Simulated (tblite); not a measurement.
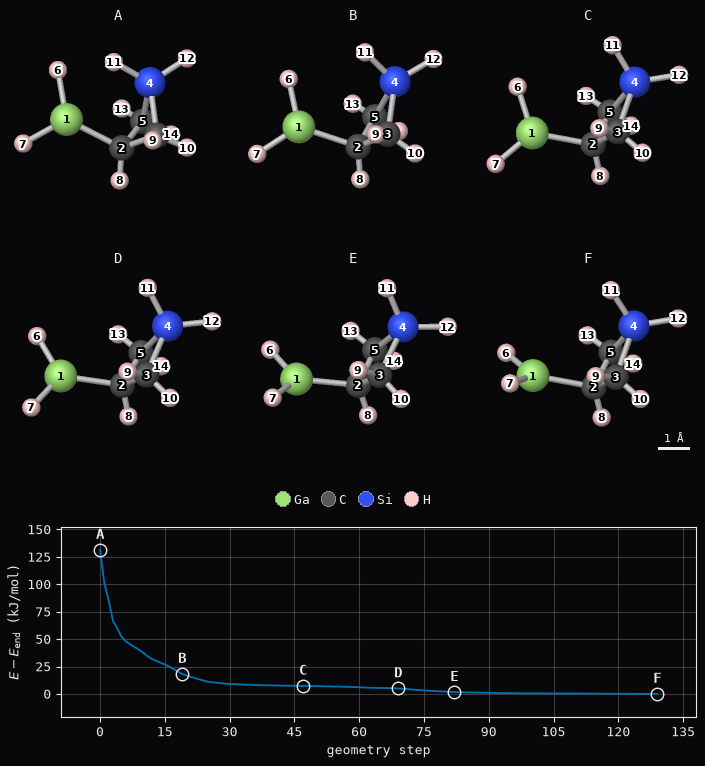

Frames of a relaxation of C3H9GaSi, marked on the history of the run. The picture is a ball-and-stick view, seen face on.

The calculation used tblite, GFN2-xTB geometry optimisation, gas phase. 

Question: Describe the path.

Answer: The largest move after the best rigid fit is that of H6, 1.81 Å. By element the largest moves are H 1.81 Å, Ga 0.52 Å, Si 0.46 Å, C 0.43 Å. Near-neighbour distances that change, for instance: Ga1–Si4 2.979 → 3.690 Å, C3–C5 2.059 → 2.382 Å, Ga1–H6 1.675 → 1.597 Å, C3–Si4 1.840 → 1.908 Å. Among the angles between lasting bonds that change: C3–C2–C5 85.3° → 100.5°, Ga1–C2–C3 118.7° → 107.9°, H6–Ga1–H7 104.8° → 115.2°. Among other motions, torsion angles change about C2–C3 by about 40°, Si4–C5 by about 30°, C2–C5 by about 25°. Over 129 geometry steps the energy falls by 131.4 kJ/mol. From step 0 to 19: H11 moves most (0.62 Å), energy −113.1 kJ/mol. From step 19 to 47: H12 moves most (0.61 Å), energy −10.9 kJ/mol. From step 47 to 69: H6 moves most (0.59 Å), energy −2.32 kJ/mol. From step 69 to 82: H6 moves most (0.64 Å), energy −3.35 kJ/mol. From step 82 to 129: H7 moves most (0.51 Å), energy −1.68 kJ/mol.

```json
{"step": "0", "E − E(0), kJ/mol": "0.00"}
{"step": "1", "E − E(0), kJ/mol": "-30.47"}
{"step": "2", "E − E(0), kJ/mol": "-46.24"}
{"step": "3", "E − E(0), kJ/mol": "-64.83"}
{"step": "4", "E − E(0), kJ/mol": "-71.77"}
{"step": "5", "E − E(0), kJ/mol": "-79.48"}
{"step": "6", "E − E(0), kJ/mol": "-83.55"}
{"step": "7", "E − E(0), kJ/mol": "-86.29"}
{"step": "8", "E − E(0), kJ/mol": "-88.68"}
{"step": "9", "E − E(0), kJ/mol": "-91.02"}
{"step": "10", "E − E(0), kJ/mol": "-93.85"}
{"step": "16", "E − E(0), kJ/mol": "-106.52"}
{"step": "23", "E − E(0), kJ/mol": "-118.03"}
{"step": "29", "E − E(0), kJ/mol": "-122.06"}
{"step": "35", "E − E(0), kJ/mol": "-123.19"}
{"step": "41", "E − E(0), kJ/mol": "-123.77"}
{"step": "48", "E − E(0), kJ/mol": "-124.11"}
{"step": "54", "E − E(0), kJ/mol": "-124.58"}
{"step": "60", "E − E(0), kJ/mol": "-125.34"}
{"step": "66", "E − E(0), kJ/mol": "-126.02"}
{"step": "73", "E − E(0), kJ/mol": "-127.66"}
{"step": "79", "E − E(0), kJ/mol": "-129.11"}
{"step": "85", "E − E(0), kJ/mol": "-129.98"}
{"step": "91", "E − E(0), kJ/mol": "-130.49"}
{"step": "98", "E − E(0), kJ/mol": "-130.89"}
{"step": "104", "E − E(0), kJ/mol": "-130.95"}
{"step": "110", "E − E(0), kJ/mol": "-131.05"}
{"step": "116", "E − E(0), kJ/mol": "-131.17"}
{"step": "123", "E − E(0), kJ/mol": "-131.34"}
{"step": "129", "E − E(0), kJ/mol": "-131.40"}
```

The GFN2-xTB geometry optimisation behind this (14 atoms in its input) took 0.66 s (wall time) on one thread of Arm Neoverse V2, with a peak memory of 0.18 GiB. The host was shared with other jobs.
